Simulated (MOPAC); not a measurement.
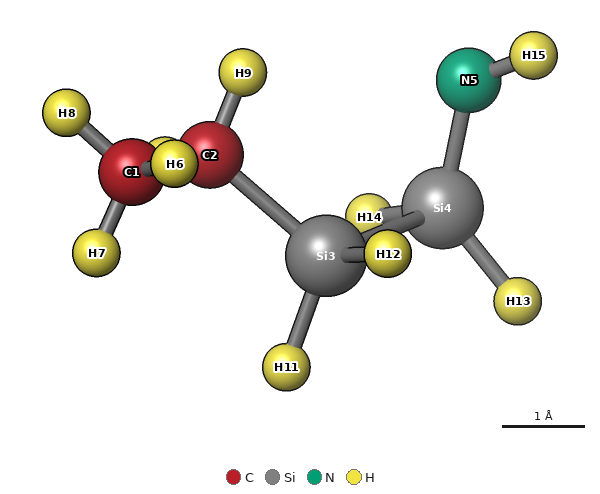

Figure 1. The input geometry (ball-and-stick view, seen at a tilt; atoms are numbered from 1 in the order of the input).

# Property calculation of C₂H₁₀NSi₂

- system: C₂H₁₀NSi₂, multiplicity 2
- method: PM6-D3H4X, unrestricted, dispersion D3H4X, COSMO solvent chloroform (MOPAC 23.2.5)

Some settings of this run were made unusual or wrong on purpose. The geometry comes from this level: GFN2-xTB.

**Input file (calc.mop)**
```
PM6-D3H4X ITRY=86 EPS=4.71 1SCF PL SCFCRT=1 AUX(PRECISION=6) T=10M THREADS=1
PM6-D3H4X properties
CC[SiH2][SiH2][NH]
C      2.263700 +1    -0.639850 +1     0.687150 +1
C      0.748720 +1    -0.470000 +1     0.728070 +1
Si     0.025640 +1     0.067010 +1    -0.939380 +1
Si    -2.340350 +1     0.376400 +1    -0.613480 +1
N     -2.353580 +1     1.440880 +1     0.631590 +1
H      2.748580 +1     0.294470 +1     0.413900 +1
H      2.548980 +1    -1.393820 +1    -0.043270 +1
H      2.643890 +1    -0.948160 +1     1.659810 +1
H      0.484950 +1     0.267110 +1     1.487630 +1
H      0.290050 +1    -1.409810 +1     1.041620 +1
H      0.245770 +1    -0.958980 +1    -1.965640 +1
H      0.636580 +1     1.306070 +1    -1.426460 +1
H     -2.788120 +1     0.577330 +1    -2.002270 +1
H     -2.773220 +1    -0.949610 +1    -0.171490 +1
H     -2.381590 +1     2.440950 +1     0.512220 +1
```

Machine: 1 thread of Arm Neoverse N1, 98 GiB of memory available, shared host.

Launched with:
```bash
mopac calc.mop
```

**The program's output**
```
MOPAC v23.2.5
PM6-D3H4X CALCULATION RESULTS

 *  PM6-D3H4   - CORRECT DISPERSION AND HYDROGEN BOND TERMS USING THE D3H4 METHOD
 *  EPS=4.71   - USE COSMO IMPLICIT SOLVATION MODEL
 *  1SCF       - DO 1 SCF AND THEN STOP
 *  THREADS=1  - MULTI-THREADING NOT USED
 *  SCFCRT     - DEFAULT SCF CRITERION REPLACED BY    1.00
 *  ITRY=      - DO A MAXIMUM OF    86 ITERATIONS FOR SCF
 *  AUX        - OUTPUT AUXILIARY INFORMATION
 *  PL         - MONITOR CONVERGENCE IN DENSITY MATRIX
PM6-D3H4X ITRY=86 EPS=4.71 1SCF PL SCFCRT=1 AUX(PRECISION=6) T=10M THREADS=1
 PM6-D3H4X properties
 CC[SiH2][SiH2][NH]
   ATOM   CHEMICAL          X               Y               Z
  NUMBER   SYMBOL      (ANGSTROMS)     (ANGSTROMS)     (ANGSTROMS)

     1       C          2.26370000  *  -0.63985000  *   0.68715000  *
     2       C          0.74872000  *  -0.47000000  *   0.72807000  *
     3      Si          0.02564000  *   0.06701000  *  -0.93938000  *
     4      Si         -2.34035000  *   0.37640000  *  -0.61348000  *
     5       N         -2.35358000  *   1.44088000  *   0.63159000  *
     6       H          2.74858000  *   0.29447000  *   0.41390000  *
     7       H          2.54898000  *  -1.39382000  *  -0.04327000  *
     8       H          2.64389000  *  -0.94816000  *   1.65981000  *
     9       H          0.48495000  *   0.26711000  *   1.48763000  *
    10       H          0.29005000  *  -1.40981000  *   1.04162000  *
    11       H          0.24577000  *  -0.95898000  *  -1.96564000  *
    12       H          0.63658000  *   1.30607000  *  -1.42646000  *
    13       H         -2.78812000  *   0.57733000  *  -2.00227000  *
    14       H         -2.77322000  *  -0.94961000  *  -0.17149000  *
    15       H         -2.38159000  *   2.44095000  *   0.51222000  *

          CARTESIAN COORDINATES

    NO.       ATOM           X           Y           Z

     1         C          2.2637     -0.6399      0.6872
     2         C          0.7487     -0.4700      0.7281
     3        Si          0.0256      0.0670     -0.9394
     4        Si         -2.3403      0.3764     -0.6135
     5         N         -2.3536      1.4409      0.6316
     6         H          2.7486      0.2945      0.4139
     7         H          2.5490     -1.3938     -0.0433
     8         H          2.6439     -0.9482      1.6598
     9         H          0.4850      0.2671      1.4876
    10         H          0.2901     -1.4098      1.0416
    11         H          0.2458     -0.9590     -1.9656
    12         H          0.6366      1.3061     -1.4265
    13         H         -2.7881      0.5773     -2.0023
    14         H         -2.7732     -0.9496     -0.1715
    15         H         -2.3816      2.4409      0.5122

           Empirical Formula: C2 H10 N Si2  =    15 atoms

      MOLECULAR POINT GROUP   :   C1

          UHF CALCULATION, NO. OF ALPHA ELECTRONS =   16
                           NO. OF BETA  ELECTRONS =   15
  SCF CRITERION =     1.000
 ITERATION   1 PLS= 0.100E+01 0.000E+00 ENERGY     5183.689992 DELTAE 5083.6899922
 ITERATION   2 PLS= 0.245E+00 0.351E+00 ENERGY      146.763651 DELTAE-5036.9263415
 ITERATION   3 PLS= 0.310E-01 0.630E-01 ENERGY      101.650099 DELTAE  -45.1135518
 ITERATION   4 PLS= 0.549E-01 0.226E+00 ENERGY      -40.614927 DELTAE -142.2650260
 ITERATION   5 PLS= 0.156E+00 0.371E+00 ENERGY       90.914928 DELTAE  131.5298555
 ITERATION   6 PLS= 0.130E+00 0.300E+00 ENERGY       57.615867 DELTAE  -33.2990612
 ITERATION   7 PLS= 0.741E-01 0.127E+00 ENERGY       45.809744 DELTAE  -11.8061231
 ITERATION   8 PLS= 0.785E-02 0.343E-01 ENERGY       51.140663 DELTAE    5.3309184
 ITERATION   9 PLS= 0.416E-02 0.240E-01 ENERGY       50.516683 DELTAE   -0.6239792
 ITERATION  10 PLS= 0.226E-02 0.911E-02 ENERGY       50.150298 DELTAE   -0.3663854
 ITERATION   1 PLS= 0.618E-03 0.456E-02 ENERGY       46.857202 DELTAE  -53.1427982
 ITERATION   2 PLS= 0.627E-02 0.219E-01 ENERGY       46.441954 DELTAE   -0.4152480
 ITERATION   3 PLS= 0.285E-02 0.106E-01 ENERGY       46.355503 DELTAE   -0.0864512
 ITERATION   4 PLS= 0.197E-02 0.831E-02 ENERGY       46.115942 DELTAE   -0.2395608
 ITERATION   5 PLS= 0.192E-02 0.263E-02 ENERGY       46.256124 DELTAE    0.1401817
 ITERATION   6 PLS= 0.108E-02 0.325E-02 ENERGY       46.248881 DELTAE   -0.0072430
 ITERATION   7 PLS= 0.822E-03 0.297E-02 ENERGY       46.143044 DELTAE   -0.1058365
 ITERATION   8 PLS= 0.119E-02 0.904E-03 ENERGY       46.228863 DELTAE    0.0858188

 -------------------------------------------------------------------------------
 PM6-D3H4X ITRY=86 EPS=4.71 1SCF PL SCFCRT=1 AUX(PRECISION=6) T=10M THREADS=1
 PM6-D3H4X properties
 CC[SiH2][SiH2][NH]

     1SCF WAS SPECIFIED, SO BFGS WAS NOT USED
     SCF FIELD WAS ACHIEVED

                              PM6-D3H4X CALCULATION

          FINAL HEAT OF FORMATION =         46.22821 KCAL/MOL =     193.41882 KJ/MOL
          VAN DER WAALS AREA      =        159.25 SQUARE ANGSTROMS

          DIELECTRIC ENERGY       =         -0.20871 EV
          COSMO AREA              =        159.25 SQUARE ANGSTROMS
          COSMO VOLUME            =        158.15 CUBIC ANGSTROMS

          IONIZATION POTENTIAL    =          8.245173 EV
          ALPHA SOMO LUMO (EV)    =         -8.245 -0.375
          BETA  SOMO LUMO (EV)    =         -9.034 -2.418
          NO. OF ALPHA ELECTRONS  =         16
          NO. OF BETA  ELECTRONS  =         15
          MOLECULAR WEIGHT        =        104.2787         POINT GROUP:  C1

          MOLECULAR DIMENSIONS (Angstroms)

            Atom       Atom       Distance
            H    13    H     8     6.72642
            H    11    H    15     4.71370
            H    12    H    14     3.95994

          SCF CALCULATIONS        =          2

          WALL-CLOCK TIME         =      0.035 SECONDS
          COMPUTATION TIME        =      0.035 SECONDS

   ATOM   CHEMICAL          X               Y               Z
  NUMBER   SYMBOL      (ANGSTROMS)     (ANGSTROMS)     (ANGSTROMS)

     1       C          2.26370000  *  -0.63985000  *   0.68715000  *
     2       C          0.74872000  *  -0.47000000  *   0.72807000  *
     3      Si          0.02564000  *   0.06701000  *  -0.93938000  *
     4      Si         -2.34035000  *   0.37640000  *  -0.61348000  *
     5       N         -2.35358000  *   1.44088000  *   0.63159000  *
     6       H          2.74858000  *   0.29447000  *   0.41390000  *
     7       H          2.54898000  *  -1.39382000  *  -0.04327000  *
     8       H          2.64389000  *  -0.94816000  *   1.65981000  *
     9       H          0.48495000  *   0.26711000  *   1.48763000  *
    10       H          0.29005000  *  -1.40981000  *   1.04162000  *
    11       H          0.24577000  *  -0.95898000  *  -1.96564000  *
    12       H          0.63658000  *   1.30607000  *  -1.42646000  *
    13       H         -2.78812000  *   0.57733000  *  -2.00227000  *
    14       H         -2.77322000  *  -0.94961000  *  -0.17149000  *
    15       H         -2.38159000  *   2.44095000  *   0.51222000  *

                             CARTESIAN COORDINATES

   1    C        2.263700000    -0.639850000     0.687150000
   2    C        0.748720000    -0.470000000     0.728070000
   3   Si        0.025640000     0.067010000    -0.939380000
   4   Si       -2.340350000     0.376400000    -0.613480000
   5    N       -2.353580000     1.440880000     0.631590000
   6    H        2.748580000     0.294470000     0.413900000
   7    H        2.548980000    -1.393820000    -0.043270000
   8    H        2.643890000    -0.948160000     1.659810000
   9    H        0.484950000     0.267110000     1.487630000
  10    H        0.290050000    -1.409810000     1.041620000
  11    H        0.245770000    -0.958980000    -1.965640000
  12    H        0.636580000     1.306070000    -1.426460000
  13    H       -2.788120000     0.577330000    -2.002270000
  14    H       -2.773220000    -0.949610000    -0.171490000
  15    H       -2.381590000     2.440950000     0.512220000

           Empirical Formula: C2 H10 N Si2  =    15 atoms

      MOLECULAR POINT GROUP   :   C1

          ALPHA EIGENVALUES
 -28.74724 -27.32759 -21.72196 -18.88773 -17.30856 -15.28912 -14.36233 -13.95892
 -13.02210 -12.28174 -11.84599 -11.44627 -11.29093 -10.47608 -10.45352  -8.24517
  -0.37505  -0.00082   0.41452   0.80683   0.88166   1.39758   1.63328   1.78022
   2.00002   2.24529   2.67885   3.36119   3.74859   4.27585   4.50738   4.53966
   4.66944   4.81624   5.78498   6.00542   6.24563   6.90764   6.95369   6.96891

           BETA EIGENVALUES
 -27.65392 -27.30215 -21.66174 -18.67178 -17.08715 -15.27574 -14.20515 -13.68252
 -12.98840 -12.13245 -11.57257 -11.18511 -10.41530  -9.86606  -9.03391  -2.41759
  -0.23027   0.09005   0.49476   0.85781   0.93497   1.51585   1.73803   1.83003
   2.04252   2.34300   3.08402   3.49862   3.97667   4.35661   4.58762   4.63004
   4.74341   5.01569   5.78634   6.00968   6.24776   6.91206   6.95559   7.21689

              NET ATOMIC CHARGES AND DIPOLE CONTRIBUTIONS

  ATOM NO.   TYPE          CHARGE      No. of ELECS.   s-Pop       p-Pop       d-Pop
    1          C          -0.393745        4.3937     1.06711     3.32664
    2          C          -0.588300        4.5883     1.08383     3.50447
    3         Si           0.374526        3.6255     1.22989     1.87624     0.51934
    4         Si           0.215853        3.7841     1.14808     1.77199     0.86407
    5          N          -0.652610        5.6526     1.66195     3.99066
    6          H           0.145098        0.8549     0.85490
    7          H           0.143804        0.8562     0.85620
    8          H           0.143491        0.8565     0.85651
    9          H           0.185211        0.8148     0.81479
   10          H           0.180409        0.8196     0.81959
   11          H           0.021245        0.9788     0.97876
   12          H           0.004450        0.9955     0.99555
   13          H          -0.024517        1.0245     1.02452
   14          H          -0.019117        1.0191     1.01912
   15          H           0.264203        0.7358     0.73580
 DIPOLE           X         Y         Z       TOTAL
 POINT-CHG.     2.381    -0.816    -3.364     4.201
 HYBRID        -0.412     0.474     0.817     1.030
 SUM            1.969    -0.342    -2.546     3.237

          ATOMIC ORBITAL ELECTRON POPULATIONS

     Atom    s        px        py        pz      x^2-y^2     xz        z^2       yz        xy
    1  C   1.06711   1.00226   1.16357   1.16081
    2  C   1.08383   1.04802   1.18842   1.26804
    3 Si   1.22989   0.56487   0.71498   0.59640   0.10013   0.06348   0.09666   0.19273   0.06635
    4 Si   1.14808   0.61417   0.56474   0.59308   0.17193   0.13428   0.29793   0.15492   0.10501
    5  N   1.66195   1.29387   1.22305   1.47374
    6  H   0.85490
    7  H   0.85620
    8  H   0.85651
    9  H   0.81479
   10  H   0.81959
   11  H   0.97876
   12  H   0.99555
   13  H   1.02452
   14  H   1.01912
   15  H   0.73580

                    (SZ)    =    0.500000
                    (S**2)  =    0.780371

          ATOMIC ORBITAL SPIN POPULATIONS

    Atom   Total    s     px     py     pz   x^2-y^2  xz     z^2    yz     xy
         Atomic
    1  C  0.0034  0.001  0.001  0.000  0.001
    2  C  0.0165  0.002  0.004  0.001  0.009
    3 Si  0.2670  0.031  0.192 -0.005 -0.005  0.041  0.000  0.016 -0.002 -0.001
    4 Si  0.0650 -0.012 -0.016 -0.025 -0.015  0.068  0.044 -0.009 -0.004  0.034
    5  N  0.5657  0.018  0.419  0.025  0.104
    6  H  0.0000  0.000
    7  H  0.0001  0.000
    8  H  0.0008  0.001
    9  H -0.0008 -0.001
   10  H -0.0007 -0.001
   11  H  0.0395  0.039
   12  H  0.0126  0.013
   13  H  0.0164  0.016
   14  H  0.0382  0.038
   15  H -0.0239 -0.024

 *                    *
 * JOB ENDED NORMALLY *
 *                    *

 TOTAL JOB TIME:             0.04 SECONDS

 == MOPAC DONE ==
```

**Outcome**

- outcome: converged
- heat of formation: 46.23 kcal/mol
- basis functions: 40
- ⟨S²⟩: 0.780
- dipole moment: 3.24 D
- peak memory: 0.11 GiB

Some settings of this run were drawn to be unusual or wrong. It converged; results that depend on the unusual settings are not reference values. MOPAC's energies along a path are heats of formation.
